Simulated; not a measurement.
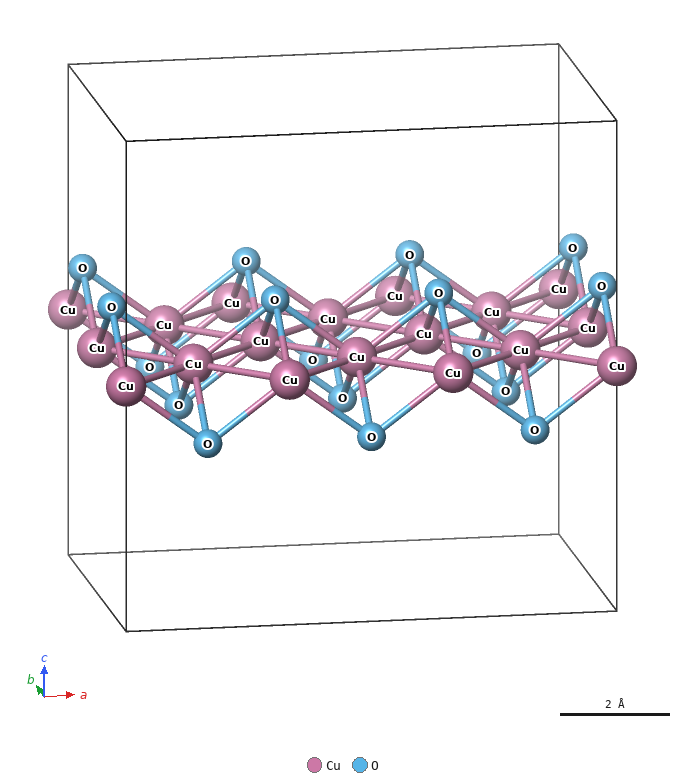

**Figure 1.** The input geometry (ball-and-stick view of the 3 × 2 repeat of the cell, with the vacuum cut short, seen slightly off an axis). Near neighbours in the crystal (not all of them lie inside the picture): Cu has 4 Cu at 2.17 Å and 4 O at 1.91 Å; O has 4 Cu at 1.91 Å.

# Run report: CuO, geometry relaxation (part 1 of 4)

System: CuO (slab, 4 atoms in the cell).
Method: DFT PBE+D3(BJ), scalar-relativistic, plane waves, PAW, spin-polarised.

It belongs to a series of runs on one base structure; here: sheet relaxed with its cell in the plane.

## Input
```yaml
crystal:
  lattice:
    - [3.0624, 0.0, 0.0]
    - [0.0, 3.0624, 0.0]
    - [0.0, 0.0, 22.2968000958]
  atoms:
    - { symbol: Cu, position: [0.0, 0.0, 0.5], spin: 1.0 }
    - { symbol: Cu, position: [0.5, 0.5, 0.5], spin: 1.0 }
    - { symbol: O, position: [0.0, 0.5, 0.5515051506] }
    - { symbol: O, position: [0.5, 0.0, 0.4484948494] }
basis:
  ecutwfc: 420
  fft_grid_basis: typed
kpoints:
  mp_grid: { grid: [11, 11, 1] }
hamiltonian:
  xc: pbe
  dispersion: d3bj
scf:
  occupations: { method: gaussian, width: 0.05 }
output:
  forces: true
  eigenvalues: true
  populations: true
  stress: true
efield:
  axis: 3
  dipole_correction: true
  ramp_width: 0.04
magnetization:
  spin_polarized: true
relax:
  adjacent_minimum: "off"
  f_tol: 0.02
  max_steps: 60
  cell: { fix: [c, alpha, beta], stress_tol: 0.05 }
```

Command:
```bash
dft run input.yaml --threads 1 --pin off --max-ram 2211MiB --backend cpu --events-out ev --progress --plain --runs-dir out
```

## The program's output
```
Engine: dft, aarch64-unknown-linux-gnu
Pseudopotentials: kind: paw
Pseudopotential: Cu, paw, valence charge 19, recommended cutoff 420 eV (normal), Cu.paw
Pseudopotential: O, paw, valence charge 6, recommended cutoff 420 eV (normal), O.paw
Functional definition: PBE
  parameter kappa = 0.804
  parameter beta = 0.06672455060314922
  exchange = pbe_x(kappa = kappa, mu = beta*pi^2/3)
  correlation = pbe_c(beta = beta)
Crystal: 4 atoms, lattice volume = 209.106 Å³
Basis set: ecut = 420 eV, 4099 PW (Γ), exchange–correlation on 48×48×300 points (8 copies of the dense FFT grid, shifted against one another)
Bands: 32, of which v1, the nominal top of the filled ones, is band 25 counted from 1 (24 counted from 0)
Symmetry: 8 space group operations
k-points: 21 of 121
Non-local potential: Cu, projectors of the file, l = 0: 3, l = 1: 2, l = 2: 3, l = 3: 1
Non-local potential: O, projectors of the file, l = 0: 2, l = 1: 2, l = 2: 1
PAW form: soft (Blöchl's): semilocal exchange-correlation on the pseudo side does not see the compensation charge
PAW one-centre angular grid: Cu, 590 points (default); XC on 64 Gauss nodes
PAW one-centre angular grid: O, 110 points (default); XC on 64 Gauss nodes
Initial density: superposition of atomic densities (neutral atoms: chi_scale 0, normalization atom)
Starting moments: Σ|m| = 2 μB on 2 of 4 sites
Initial wavefunctions: pseudopotential atomic-orbital guess
Functional: x = pbe(κ = 0.804, μ = 0.2195149727645171), c = pbe(β = 0.06672455060314922)
SCF iter   1: F=—  HF=-14385.437550 eV  |F-HF|=—  |Δ(HF+E_count)|=         —  Δρ=7.27e-2 (↑7.05e-2 ↓7.27e-2)  dr2=3.89e1  dr2_m=6.40e-2  M=2.077 μB ∫|m|=2.101 μB  β_m=1.00  ethr=3.10e-3  p=0.000 e·Å  D=1.30e-14 V/Å  ΔV_dip=-0.00 eV  dr2_dipole=1.11e-8  V_vac-E_F(+/−)=4.75/4.75 eV  ⟨swp⟩=9.4  Hψ=7152  notcnv=0  defer=5
efield: sawtooth ramp at fractional position 0.9800 (placed from the atoms, in the widest stretch of the axis that holds none; the zero of the levels goes with the place), width 0.0400; the density the first Hamiltonian is built on has a dipole p = 0.000 e·Å; the dipole correction subtracts the counter field D = 1.30e-14 V/Å, which shifts the + side's vacuum level by -0.00 eV against the − side's; the planar-averaged density in the ramp window peaks in size at 9.4e-6 e/Å³
preconditioner: auto → LDOS  [metal: Δε(μ)=0.032 eV  Ē_g=11.725 eV  σ=0.050 eV  W_gap=0.32  n_scr=34 (ndim 8)  ℏωp=15.0 eV  f_vac=0.782  D(μ)=4.50/eV (n_scr^D=12)]
spin=Collinear: LDOS preconditioning applied to the charge; magnetization (m = ρ↑ − ρ↓) channel mixes plain (no charge-response kernel on spin).
SCF iter   2: F=—  HF=-14383.222462 eV  |F-HF|=—  |Δ(HF+E_count)|=    2.22e0  Δρ=5.99e-2 (↑5.99e-2 ↓5.54e-2)  dr2=2.66e1  dr2_m=1.36e-2  M=2.015 μB ∫|m|=2.092 μB  β_m=0.30  ethr=3.10e-3  p=0.000 e·Å  D=8.34e-6 V/Å  ΔV_dip=-0.00 eV  dr2_dipole=3.18e-10  V_vac-E_F(+/−)=4.87/4.87 eV  ⟨swp⟩=3.2  Hψ=2491  notcnv=0  defer=70  κ⁻¹=1.0e0(r=1)
SCF iter   3: F=—  HF=-14378.226549 eV  |F-HF|=—  |Δ(HF+E_count)|=    5.00e0  Δρ=2.96e-2 (↑2.96e-2 ↓2.11e-2)  dr2=9.22e-1  dr2_m=7.81e-1  M=1.803 μB ∫|m|=1.854 μB  β_m=0.30  ethr=3.10e-3  p=-0.000 e·Å  D=-4.89e-6 V/Å  ΔV_dip=0.00 eV  dr2_dipole=7.45e-8  V_vac-E_F(+/−)=5.33/5.33 eV  ⟨swp⟩=3.8  Hψ=3578  notcnv=0  defer=67  κ⁻¹=2.7e-3(r=2)
SCF iter   4: F=—  HF=-14378.319906 eV  |F-HF|=—  |Δ(HF+E_count)|=   9.34e-2  Δρ=2.21e-2 (↑2.21e-2 ↓1.96e-2)  dr2=4.20e-1  dr2_m=5.79e-1  M=1.717 μB ∫|m|=1.774 μB  β_m=0.30  ethr=1.84e-3  p=-0.000 e·Å  D=-7.99e-6 V/Å  ΔV_dip=0.00 eV  dr2_dipole=7.99e-8  V_vac-E_F(+/−)=5.64/5.63 eV  ⟨swp⟩=2.2  Hψ=1894  notcnv=0  defer=61  κ⁻¹=2.2e-3(r=3)
SCF iter   5: F=—  HF=-14378.582742 eV  |F-HF|=—  |Δ(HF+E_count)|=   2.63e-1  Δρ=1.42e-2 (↑1.42e-2 ↓1.06e-2)  dr2=6.93e-2  dr2_m=2.88e-1  M=1.802 μB ∫|m|=1.862 μB  β_m=0.30  ethr=8.39e-4  p=-0.000 e·Å  D=-1.13e-5 V/Å  ΔV_dip=0.00 eV  dr2_dipole=2.33e-8  V_vac-E_F(+/−)=6.47/6.47 eV  ⟨swp⟩=3.8  Hψ=3159  notcnv=0  defer=69  κ⁻¹=2.6e-5(r=4)
SCF iter   6: F=—  HF=-14378.612950 eV  |F-HF|=—  |Δ(HF+E_count)|=   3.02e-2  Δρ=1.06e-2 (↑1.06e-2 ↓8.40e-3)  dr2=4.26e-2  dr2_m=1.68e-1  M=1.817 μB ∫|m|=1.882 μB  β_m=0.30  ethr=1.39e-4  p=-0.000 e·Å  D=-1.11e-5 V/Å  ΔV_dip=0.00 eV  dr2_dipole=2.16e-8  V_vac-E_F(+/−)=6.52/6.52 eV  ⟨swp⟩=2.3  Hψ=1426  notcnv=0  defer=69  κ⁻¹=1.2e-5(r=5)
SCF iter   7: F=—  HF=-14378.637502 eV  |F-HF|=—  |Δ(HF+E_count)|=   2.46e-2  Δρ=8.39e-3 (↑8.39e-3 ↓5.86e-3)  dr2=1.40e-2  dr2_m=9.63e-2  M=1.831 μB ∫|m|=1.902 μB  β_m=1.20  ethr=8.52e-5  p=-0.000 e·Å  D=-4.92e-6 V/Å  ΔV_dip=0.00 eV  dr2_dipole=6.15e-9  V_vac-E_F(+/−)=6.84/6.84 eV  ⟨swp⟩=4.4  Hψ=2898  notcnv=0  defer=73
Mixer restart at iter 7: flushing history
spin-set hold released at iteration 7 (site moments contracting): the magnetisation degrees of freedom join the quasi-Newton model from the next iteration; the mixer history was flushed
SCF iter   8: F=—  HF=-14378.640271 eV  |F-HF|=—  |Δ(HF+E_count)|=   2.77e-3  Δρ=2.61e-3 (↑1.84e-3 ↓2.61e-3)  dr2=5.07e-3  dr2_m=8.39e-3  M=1.929 μB ∫|m|=2.021 μB  β_m=1.20  ethr=2.79e-5  p=-0.000 e·Å  D=-4.48e-6 V/Å  ΔV_dip=0.00 eV  dr2_dipole=3.99e-9  V_vac-E_F(+/−)=6.86/6.86 eV  ⟨swp⟩=2.6  Hψ=2716  notcnv=0  defer=75  κ⁻¹=1.0e0(r=1)
SCF iter   9: F=—  HF=-14378.654272 eV  |F-HF|=—  |Δ(HF+E_count)|=   1.40e-2  Δρ=9.60e-4 (↑9.60e-4 ↓7.29e-4)  dr2=3.23e-3  dr2_m=4.60e-4  M=1.955 μB ∫|m|=2.052 μB  β_m=1.20  ethr=1.01e-5  p=-0.000 e·Å  D=-4.09e-6 V/Å  ΔV_dip=0.00 eV  dr2_dipole=2.98e-9  V_vac-E_F(+/−)=6.87/6.87 eV  ⟨swp⟩=2.2  Hψ=2487  notcnv=0  defer=79  κ⁻¹=2.5e-2(r=2)
SCF iter  10: F=—  HF=-14378.662896 eV  |F-HF|=—  |Δ(HF+E_count)|=   8.62e-3  Δρ=5.70e-4 (↑5.70e-4 ↓3.45e-4)  dr2=1.07e-3  dr2_m=8.44e-5  M=1.976 μB ∫|m|=2.080 μB  β_m=1.20  ethr=6.46e-6  p=-0.000 e·Å  D=-3.37e-6 V/Å  ΔV_dip=0.00 eV  dr2_dipole=1.68e-9  V_vac-E_F(+/−)=6.88/6.88 eV  ⟨swp⟩=2.1  Hψ=2042  notcnv=0  defer=82  κ⁻¹=1.3e-3(r=3)
SCF iter  11: F=—  HF=-14378.668111 eV  |F-HF|=—  |Δ(HF+E_count)|=   5.22e-3  Δρ=1.12e-4 (↑1.12e-4 ↓9.34e-5)  dr2=8.30e-6  dr2_m=8.57e-6  M=1.987 μB ∫|m|=2.096 μB  β_m=1.20  ethr=2.15e-6  p=-0.000 e·Å  D=-2.03e-6 V/Å  ΔV_dip=0.00 eV  dr2_dipole=4.00e-10  V_vac-E_F(+/−)=6.89/6.89 eV  ⟨swp⟩=2.5  Hψ=2527  notcnv=0  defer=88  κ⁻¹=7.1e-5(r=4)
SCF iter  12: F=—  HF=-14378.668222 eV  |F-HF|=—  |Δ(HF+E_count)|=   1.10e-4  Δρ=6.32e-5 (↑5.77e-5 ↓6.32e-5)  dr2=5.94e-6  dr2_m=4.52e-8  M=1.988 μB ∫|m|=2.097 μB  β_m=1.20  ethr=1.66e-8  p=-0.000 e·Å  D=-1.78e-6 V/Å  ΔV_dip=0.00 eV  dr2_dipole=2.88e-10  V_vac-E_F(+/−)=6.89/6.89 eV  ⟨swp⟩=2.4  Hψ=2441  notcnv=0  defer=88  κ⁻¹=9.5e-6(r=5)
SCF iter  13: F=—  HF=-14378.668311 eV  |F-HF|=—  |Δ(HF+E_count)|=   8.93e-5  Δρ=3.30e-5 (↑2.46e-5 ↓3.30e-5)  dr2=1.41e-6  dr2_m=2.52e-7  M=1.987 μB ∫|m|=2.096 μB  β_m=1.20  ethr=1.19e-8  p=-0.000 e·Å  D=-1.34e-6 V/Å  ΔV_dip=0.00 eV  dr2_dipole=1.57e-10  V_vac-E_F(+/−)=6.89/6.89 eV  ⟨swp⟩=2.6  Hψ=2386  notcnv=0  defer=88  κ⁻¹=1.8e-6(r=6)
SCF iter  14: F=—  HF=-14378.668329 eV  |F-HF|=—  |Δ(HF+E_count)|=   1.81e-5  Δρ=2.14e-5 (↑1.50e-5 ↓2.14e-5)  dr2=7.76e-7  dr2_m=7.74e-8  M=1.987 μB ∫|m|=2.097 μB  β_m=1.20  ethr=2.83e-9  p=-0.000 e·Å  D=-1.02e-6 V/Å  ΔV_dip=0.00 eV  dr2_dipole=8.51e-11  V_vac-E_F(+/−)=6.89/6.89 eV  ⟨swp⟩=2.1  Hψ=2062  notcnv=0  defer=88  κ⁻¹=8.9e-7(r=7)
SCF iter  15: F=—  HF=-14378.668339 eV  |F-HF|=—  |Δ(HF+E_count)|=   9.78e-6  Δρ=1.18e-5 (↑9.45e-6 ↓1.18e-5)  dr2=3.81e-7  dr2_m=4.35e-8  M=1.988 μB ∫|m|=2.097 μB  β_m=1.20  ethr=1.55e-9  p=-0.000 e·Å  D=-6.52e-7 V/Å  ΔV_dip=0.00 eV  dr2_dipole=3.17e-11  V_vac-E_F(+/−)=6.89/6.89 eV  ⟨swp⟩=2.5  Hψ=2462  notcnv=0  defer=88  κ⁻¹=2.9e-7(r=8)
SCF iter  16: F=—  HF=-14378.668344 eV  |F-HF|=—  |Δ(HF+E_count)|=   4.94e-6  Δρ=8.22e-6 (↑3.95e-6 ↓8.22e-6)  dr2=1.93e-7  dr2_m=1.53e-8  M=1.988 μB ∫|m|=2.097 μB  β_m=1.20  ethr=7.63e-10  p=-0.000 e·Å  D=-2.04e-7 V/Å  ΔV_dip=0.00 eV  dr2_dipole=2.43e-12  V_vac-E_F(+/−)=6.89/6.89 eV  ⟨swp⟩=2.6  Hψ=2391  notcnv=0  defer=88  κ⁻¹=2.8e-6(r=8)
SCF iter  17: F=—  HF=-14378.668344 eV  |F-HF|=—  |Δ(HF+E_count)|=   1.49e-7  Δρ=5.44e-6 (↑4.31e-6 ↓5.44e-6)  dr2=1.15e-7  dr2_m=3.58e-9  M=1.988 μB ∫|m|=2.097 μB  β_m=1.20  ethr=2.00e-10  p=-0.000 e·Å  D=-8.56e-8 V/Å  ΔV_dip=0.00 eV  dr2_dipole=2.56e-13  V_vac-E_F(+/−)=6.89/6.89 eV  ⟨swp⟩=15.0  Hψ=6247  notcnv=0  κ⁻¹=1.3e-6(r=8)
iter 18 did not close the SCF: its close was put off until two iterations running show no level that it waits for move by more than its bar (scf_convergence_deferred on its scf_iter line)
SCF iter  18: F=-14378.668345 eV  HF=-14378.668344 eV  |F-HF|=5.97e-7  |Δ(HF+E_count)|=   9.48e-7  Δρ=2.40e-6 (↑2.40e-6 ↓2.26e-6)  dr2=1.67e-8  dr2_m=2.26e-9  M=1.988 μB ∫|m|=2.097 μB  β_m=1.20  ethr=2.00e-10  p=0.000 e·Å  D=1.43e-7 V/Å  ΔV_dip=-0.00 eV  dr2_dipole=1.98e-12  V_vac-E_F(+/−)=6.89/6.89 eV  ⟨swp⟩=8.4  Hψ=5217  notcnv=0  κ⁻¹=1.0e-6(r=8)
iter 19 did not close the SCF: its close was put off until two iterations running show no level that it waits for move by more than its bar (scf_convergence_deferred on its scf_iter line)
SCF iter  19: F=-14378.668345 eV  HF=-14378.668345 eV  |F-HF|=1.64e-7  |Δ(HF+E_count)|=   4.43e-7  Δρ=7.34e-7 (↑6.46e-7 ↓7.34e-7)  dr2=2.13e-9  dr2_m=5.88e-11  M=1.988 μB ∫|m|=2.098 μB  β_m=1.20  ethr=3.33e-11  p=0.000 e·Å  D=2.31e-7 V/Å  ΔV_dip=-0.00 eV  dr2_dipole=4.32e-12  V_vac-E_F(+/−)=6.89/6.89 eV  ⟨swp⟩=7.2  Hψ=6076  notcnv=0  κ⁻¹=3.4e-5(r=8)
SCF iter  20: F=-14378.668345 eV  HF=-14378.668345 eV  |F-HF|=1.51e-7  |Δ(HF+E_count)|=   1.38e-8  Δρ=4.28e-7 (↑3.80e-7 ↓4.28e-7)  dr2=5.99e-10  dr2_m=1.17e-11  M=1.988 μB ∫|m|=2.098 μB  ethr=4.27e-12  p=0.000 e·Å  D=2.01e-7 V/Å  ΔV_dip=-0.00 eV  dr2_dipole=3.02e-12  V_vac-E_F(+/−)=6.89/6.89 eV  ⟨swp⟩=3.4  Hψ=4220  notcnv=0
SCF 1 converged in 20 iterations: F = -14378.668345 eV  dr2 = 5.99e-10
  greatest PAW one-centre occupation: 1.000 electrons in one spin orbital (limit 2), on the Cu atom at site 1 (counted from 0), in its partial waves of l = 0
relax step   1: F+E_penalty+E_count = -14378.66834506 eV  Δ(F+E_penalty+E_count) = +0.000e0 eV  max|allowed force component| = 1.609e0 eV/Å  Δτ_max = 0.0000 Å  P = +9.502 GPa  Ω = 209.106 Å³  fix = [c, alpha, beta]  reactions: c +2.831 GPa  (20 SCF iters, dr2 threshold 1.00e-7 eV, accepted)
Crystal: 4 atoms, lattice volume = 229.633 Å³
Basis set: ecut = 420 eV, 4475 PW (Γ), exchange–correlation on 48×48×300 points (8 copies of the dense FFT grid, shifted against one another)
Initial density: handed on by an earlier stage of this run
Starting moments: Σ|m| = 2 μB on 2 of 4 sites; this step starts from the density that it was given
Initial wavefunctions: those handed on with the density
iter 1 solved again at ethr=1.02e-3 eV; its pass at ethr=3.10e-3 eV (dr2=5.11e-1 eV) is discarded
```

Cost: the run behind this (4 atoms in its input) took 19 min on one thread of Arm Neoverse V1, with a peak memory of 0.69 GiB. The host was shared with other jobs. The program was a development build.
